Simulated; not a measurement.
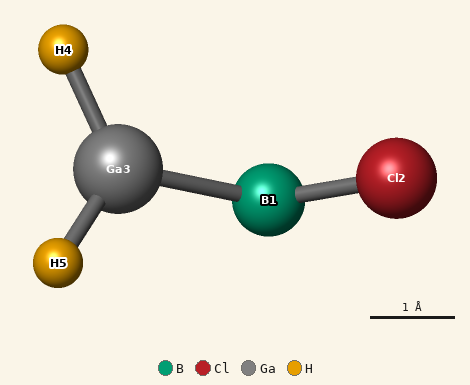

*The starting structure (ball-and-stick view, seen at a tilt; atoms are numbered from 1 in the order of the input). Sticks mark near contacts.*

Bond lengths as drawn: B–Cl 1.79 Å, B–Ga 2.09 Å and Ga–H 1.57 Å.

Geometry relaxation of GaBH2Cl

The run: geometry relaxation of GaBH2Cl, multiplicity 2. Method and program: PBE0/def2-SVP, UKS.

Figures and captions count atoms from 1; the log counts them from 0 in places.

## The input
```yaml
crystal:
  periodic: [false, false, false]
  atoms:
    - {symbol: B, position_ang: [-0.031900, -0.664900, 0.017900]}
    - {symbol: Cl, position_ang: [0.899000, -1.736200, -1.070500]}
    - {symbol: Ga, position_ang: [0.202400, 1.406200, -0.190800]}
    - {symbol: H, position_ang: [-0.691300, 2.232500, -1.186100]}
    - {symbol: H, position_ang: [1.318000, 2.185900, 0.596500]}
basis:
  gaussian:
    orbitals: def2-SVP
magnetization:
  spin_polarized: true
  initial_magnetization: 1
hamiltonian:
  xc: pbe0
relax: {}
```

Run on 1 thread of Arm Neoverse V2, 112 GiB of memory available, shared host.

Run as:
```bash
dft run run.yaml --threads 1 --pin off --max-ram 3480MiB --events-out events.jsonl --progress --plain --runs-dir runs
```

## Log
```
The last accepted step is kept in runs//last_step.txt (removed where the run ends without a failure and the disk answers)
Functional definition: PBE0
  name "PBE0"
  parameter a = 0.25
  parameter kappa = 0.804
  parameter beta = 0.06672455060314922
  exchange = (1 - a)*pbe_x(kappa = kappa, mu = beta*pi^2/3) + a*exact_x
  correlation = pbe_c(beta = beta)
787 factors; integrals over basis functions are off by at most 2.2e-4 eV
mean field evaluation 1: about -65583.6982 eV, gradient 1.4e1 eV
mean field evaluation 2: about -65583.8511 eV, gradient 1.5e1 eV
mean field evaluation 4: about -65584.4548 eV, gradient 4.9e-1 eV
mean field evaluation 8: about -65584.4767 eV, gradient 8.2e-2 eV
mean field evaluation 16: about -65584.4769 eV, gradient 2.0e-4 eV
mean field -65584.47690497 eV, -2410.1850715025 hartree, gradient 2.2e-5 eV, S^2 0.756709; 2 other end points of the search recorded, 0 dependent functions left out
the calculation of the forces begins
reference -65584.47693172 eV, -2410.1850724857 hartree; 28, 27 occupied and 46, 47 virtual orbitals, 787 factors
relax step   1: F+E_penalty+E_count = -65584.47690497 eV  Δ(F+E_penalty+E_count) = +0.000e0 eV  max|allowed force component| = 9.195e-1 eV/Å  Δτ_max = 0.0000 Å  (43 SCF iters, accepted)
these checks for a lower state are left out or cut short: starts, cluster_reference, orbital_swaps, neighbouring_geometries, increment
787 factors; integrals over basis functions are off by at most 2.3e-4 eV
mean field -65584.57772069 eV, -2410.1887764118 hartree, gradient 5.8e-5 eV, S^2 0.757620; 0 other end points of the search recorded, 0 dependent functions left out
the calculation of the forces begins
reference -65584.57774749 eV, -2410.1887773969 hartree; 28, 27 occupied and 46, 47 virtual orbitals, 787 factors
relax step   2: F+E_penalty+E_count = -65584.57772069 eV  Δ(F+E_penalty+E_count) = -1.008e-1 eV  max|allowed force component| = 1.016e0 eV/Å  Δτ_max = 0.1950 Å  (36 SCF iters, accepted)
these checks for a lower state are left out or cut short: starts, cluster_reference, orbital_swaps, neighbouring_geometries, increment
787 factors; integrals over basis functions are off by at most 2.9e-4 eV
mean field evaluation 32: about -65584.6266 eV, gradient 5.5e-1 eV
mean field -65584.65203151 eV, -2410.1915072842 hartree, gradient 1.5e-5 eV, S^2 0.756791; 0 other end points of the search recorded, 0 dependent functions left out
the calculation of the forces begins
reference -65584.65205906 eV, -2410.1915082966 hartree; 28, 27 occupied and 46, 47 virtual orbitals, 787 factors
relax step   3: F+E_penalty+E_count = -65584.65203151 eV  Δ(F+E_penalty+E_count) = -7.431e-2 eV  max|allowed force component| = 1.484e0 eV/Å  Δτ_max = 0.1978 Å  (40 SCF iters, accepted)
these checks for a lower state are left out or cut short: starts, cluster_reference, orbital_swaps, neighbouring_geometries, increment
787 factors; integrals over basis functions are off by at most 4.4e-4 eV
mean field -65584.76526625 eV, -2410.1956685840 hartree, gradient 2.4e-5 eV, S^2 0.754799; 0 other end points of the search recorded, 0 dependent functions left out
the calculation of the forces begins
reference -65584.76529289 eV, -2410.1956695631 hartree; 28, 27 occupied and 46, 47 virtual orbitals, 787 factors
relax step   4: F+E_penalty+E_count = -65584.76526625 eV  Δ(F+E_penalty+E_count) = -1.132e-1 eV  max|allowed force component| = 1.348e0 eV/Å  Δτ_max = 0.1996 Å  (39 SCF iters, accepted)
these checks for a lower state are left out or cut short: starts, cluster_reference, orbital_swaps, neighbouring_geometries, increment
787 factors; integrals over basis functions are off by at most 4.2e-4 eV
mean field -65584.81769853 eV, -2410.1975954350 hartree, gradient 2.0e-5 eV, S^2 0.754488; 0 other end points of the search recorded, 0 dependent functions left out
the calculation of the forces begins
reference -65584.81772551 eV, -2410.1975964263 hartree; 28, 27 occupied and 46, 47 virtual orbitals, 787 factors
relax step   5: F+E_penalty+E_count = -65584.81769853 eV  Δ(F+E_penalty+E_count) = -5.243e-2 eV  max|allowed force component| = 7.786e-2 eV/Å  Δτ_max = 0.0517 Å  (36 SCF iters, accepted)
these checks for a lower state are left out or cut short: starts, cluster_reference, orbital_swaps, neighbouring_geometries, increment
787 factors; integrals over basis functions are off by at most 4.8e-4 eV
mean field -65584.82837689 eV, -2410.1979878572 hartree, gradient 1.9e-5 eV, S^2 0.754060; 0 other end points of the search recorded, 0 dependent functions left out
the calculation of the forces begins
reference -65584.82840419 eV, -2410.1979888607 hartree; 28, 27 occupied and 46, 47 virtual orbitals, 787 factors
relax step   6: F+E_penalty+E_count = -65584.82837689 eV  Δ(F+E_penalty+E_count) = -1.068e-2 eV  max|allowed force component| = 1.410e-1 eV/Å  Δτ_max = 0.1538 Å  (35 SCF iters, accepted)
these checks for a lower state are left out or cut short: starts, cluster_reference, orbital_swaps, neighbouring_geometries, increment
787 factors; integrals over basis functions are off by at most 4.8e-4 eV
mean field evaluation 64: about -65584.8296 eV, gradient 6.8e-5 eV
mean field -65584.82963478 eV, -2410.1980340840 hartree, gradient 2.3e-5 eV, S^2 0.754063; 0 other end points of the search recorded, 0 dependent functions left out
the calculation of the forces begins
reference -65584.82966208 eV, -2410.1980350874 hartree; 28, 27 occupied and 46, 47 virtual orbitals, 787 factors
relax step   7: F+E_penalty+E_count = -65584.82963478 eV  Δ(F+E_penalty+E_count) = -1.258e-3 eV  max|allowed force component| = 1.331e-2 eV/Å  Δτ_max = 0.0159 Å  (38 SCF iters, accepted)
these checks for a lower state are left out or cut short: starts, cluster_reference, orbital_swaps, neighbouring_geometries, increment
787 factors; integrals over basis functions are off by at most 4.8e-4 eV
mean field -65584.82967852 eV, -2410.1980356913 hartree, gradient 1.1e-5 eV, S^2 0.754061; 0 other end points of the search recorded, 0 dependent functions left out
the calculation of the forces begins
reference -65584.82970582 eV, -2410.1980366945 hartree; 28, 27 occupied and 46, 47 virtual orbitals, 787 factors
relax step   8: F+E_penalty+E_count = -65584.82967852 eV  Δ(F+E_penalty+E_count) = -4.374e-5 eV  max|allowed force component| = 4.183e-3 eV/Å  Δτ_max = 0.0046 Å  (31 SCF iters, accepted)
787 factors; integrals over basis functions are off by at most 4.8e-4 eV
mean field evaluation 96: about -65584.7490 eV, gradient 1.2e0 eV
```

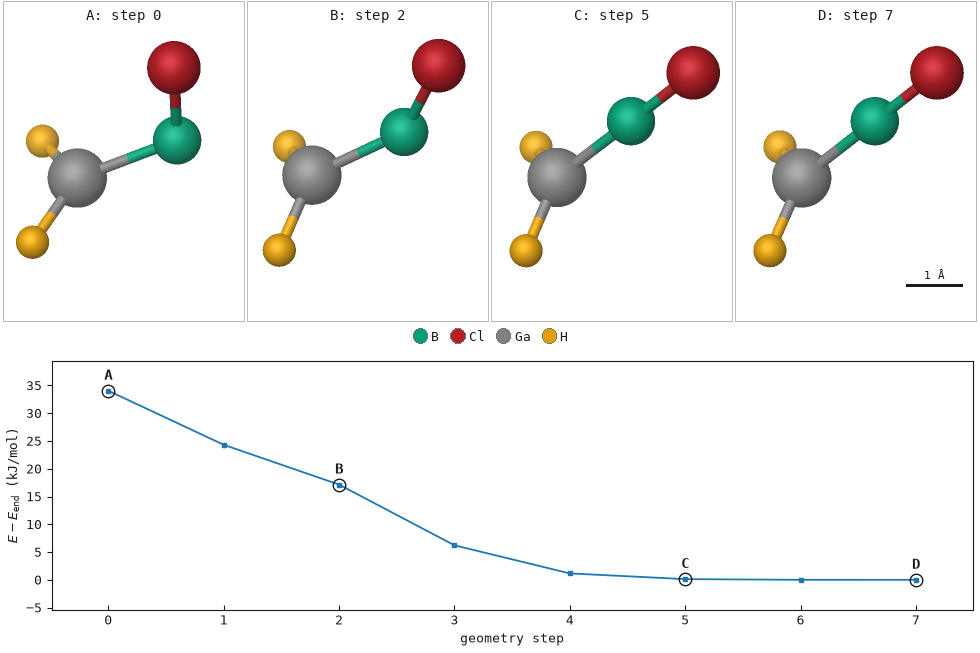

*Frames of the relaxation (ball-and-stick view, seen at a tilt) above the curves, on which the letters mark them (the first geometry is step 0 here and step 1 in the log).*

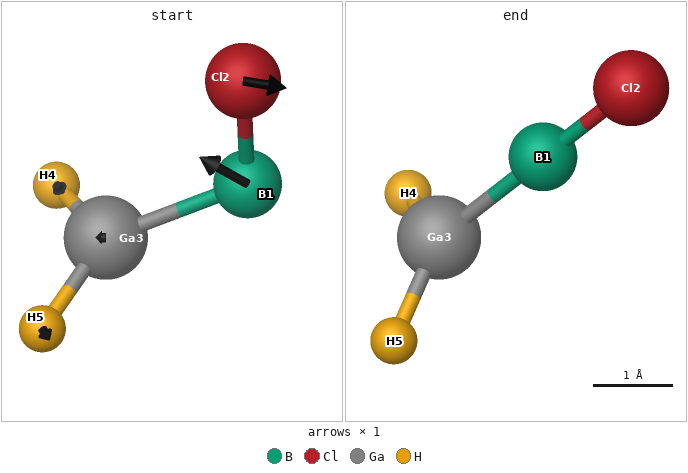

*Before (left) and after (right) the relaxation, at one scale (ball-and-stick view, seen at a tilt). The black arrows give the displacements, at true length.*

The energy falls by 34.0 kJ/mol in 7 geometry steps. The largest force component goes from 0.92 to 0.0042 eV/Å. The largest move after the best rigid fit is that of B1, 0.76 Å. Largest moves by element: B 0.76 Å, Cl 0.57 Å, H 0.20 Å, Ga 0.14 Å. Distances before and after: B1–Ga3 2.095 → 1.994 Å, B1–Cl2 1.789 → 1.696 Å, Ga3–H4 1.572 → 1.562 Å. Among the angles that change: Cl2–B1–Ga3 118.3° → 179.9°, H4–Ga3–H5 117.4° → 124.1°, B1–Ga3–H4 121.3° → 117.9°. (Atoms are counted from 1 in the order of the input.)

```
mean field -65584.82967852 eV, -2410.1980356913 hartree, gradient 1.1e-5 eV, S^2 0.754061; 3 other end points of the search recorded, 0 dependent functions left out
the calculation of the forces begins
reference -65584.82970582 eV, -2410.1980366945 hartree; 28, 27 occupied and 46, 47 virtual orbitals, 787 factors
Total energy: -65584.82970582 eV, -2410.1980366945 hartree
Atom 0 at     0.454238    -0.448365    -0.527846 Å, force     0.000012    -0.003743    -0.001403 eV/Å
Atom 1 at     0.624298    -2.119114    -0.767470 Å, force    -0.000232     0.004183     0.000986 eV/Å
Atom 2 at     0.254884     1.516256    -0.247950 Å, force     0.000179     0.001027     0.001110 eV/Å
Atom 3 at    -0.851316     2.262927    -1.060184 Å, force     0.000139    -0.000709    -0.000235 eV/Å
Atom 4 at     1.214096     2.211795     0.770449 Å, force    -0.000098    -0.000757    -0.000458 eV/Å
Dipole moment:     0.028621    -0.280133    -0.040179 e Å
```

## Trajectory as extended XYZ (Å, eV, eV/Å), 8 frames, from step=1 to step=8
```
5
Properties=species:S:1:pos:R:3:forces:R:3 step=1 energy=-65584.47691
B    -0.0319   -0.6649    0.0179    0.8009  -0.2195  -0.9195
Cl    0.8990   -1.7362   -1.0705   -0.6640   0.4285   0.7685
Ga    0.2024    1.4062   -0.1908   -0.0239  -0.1016   0.0285
H    -0.6913    2.2325   -1.1861   -0.0905  -0.0526   0.0317
H     1.3180    2.1859    0.5965   -0.0225  -0.0548   0.0907
5
Properties=species:S:1:pos:R:3:forces:R:3 step=2 energy=-65584.57772
B     0.0668   -0.6023   -0.0945    0.8461  -0.7635  -0.9782
Cl    0.8553   -1.9204   -1.0240   -0.7661   1.0156   0.8959
Ga    0.2301    1.4644   -0.2205    0.0367  -0.1472  -0.0465
H    -0.7534    2.2652   -1.1557    0.0005  -0.0532   0.1166
H     1.2973    2.2166    0.6618   -0.1172  -0.0517   0.0123
5
Properties=species:S:1:pos:R:3:forces:R:3 step=3 energy=-65584.65203
B     0.1920   -0.5398   -0.2343    0.7631  -1.3397  -0.9006
Cl    0.7806   -2.0770   -0.9433   -0.6541   1.4845   0.7818
Ga    0.3060    1.5007   -0.3056   -0.2425   0.1439   0.2751
H    -0.8223    2.2949   -1.0886    0.2226  -0.1483   0.0600
H     1.2398    2.2447    0.7388   -0.0891  -0.1403  -0.2163
5
Properties=species:S:1:pos:R:3:forces:R:3 step=4 energy=-65584.76527
B     0.3207   -0.4875   -0.3777   -0.1106   1.3484   0.1620
Cl    0.6986   -2.0464   -0.8502    0.1351  -0.8182  -0.1755
Ga    0.2650    1.5624   -0.2576    0.0321  -0.8263  -0.0608
H    -0.8590    2.2233   -1.1177    0.0349   0.1462   0.0931
H     1.2709    2.1717    0.7702   -0.0914   0.1499  -0.0188
5
Properties=species:S:1:pos:R:3:forces:R:3 step=5 energy=-65584.81770
B     0.3529   -0.4721   -0.4144    0.0696  -0.0144  -0.0779
Cl    0.6825   -2.0832   -0.8323   -0.0345  -0.0537   0.0373
Ga    0.2676    1.5165   -0.2619   -0.0196   0.0472   0.0211
H    -0.8413    2.2565   -1.0822    0.0269   0.0098   0.0404
H     1.2347    2.2058    0.7577   -0.0424   0.0112  -0.0209
5
Properties=species:S:1:pos:R:3:forces:R:3 step=6 energy=-65584.82838
B     0.4549   -0.4516   -0.5277   -0.0085   0.0782   0.0058
Cl    0.6225   -2.1228   -0.7662    0.0060   0.0058  -0.0042
Ga    0.2656    1.5215   -0.2601   -0.0215  -0.1410   0.0271
H    -0.8520    2.2637   -1.0512   -0.0396   0.0296  -0.0600
H     1.2051    2.2128    0.7721    0.0636   0.0274   0.0314
5
Properties=species:S:1:pos:R:3:forces:R:3 step=7 energy=-65584.82964
B     0.4498   -0.4497   -0.5276    0.0108   0.0133   0.0092
Cl    0.6270   -2.1194   -0.7676   -0.0045  -0.0018  -0.0029
Ga    0.2560    1.5163   -0.2485   -0.0119  -0.0027  -0.0066
H    -0.8510    2.2638   -1.0599    0.0052  -0.0027   0.0027
H     1.2143    2.2124    0.7706    0.0003  -0.0062  -0.0024
5
Properties=species:S:1:pos:R:3:forces:R:3 step=8 energy=-65584.82968
B     0.4542   -0.4484   -0.5278    0.0000  -0.0037  -0.0014
Cl    0.6243   -2.1191   -0.7675   -0.0002   0.0042   0.0010
Ga    0.2549    1.5163   -0.2480    0.0002   0.0010   0.0011
H    -0.8513    2.2629   -1.0602    0.0001  -0.0007  -0.0002
H     1.2141    2.2118    0.7704   -0.0001  -0.0008  -0.0005
```

## Results in brief

- outcome: converged
- total energy: −2410.198037 hartree
- basis functions: 74
- largest force: 0.004 eV/Å
- ⟨S²⟩: 0.754
- SCF solution under orbital rotations: stable
- dipole moment: 1.37 D
- wall time: 40 s
- peak memory: 0.2 GiB
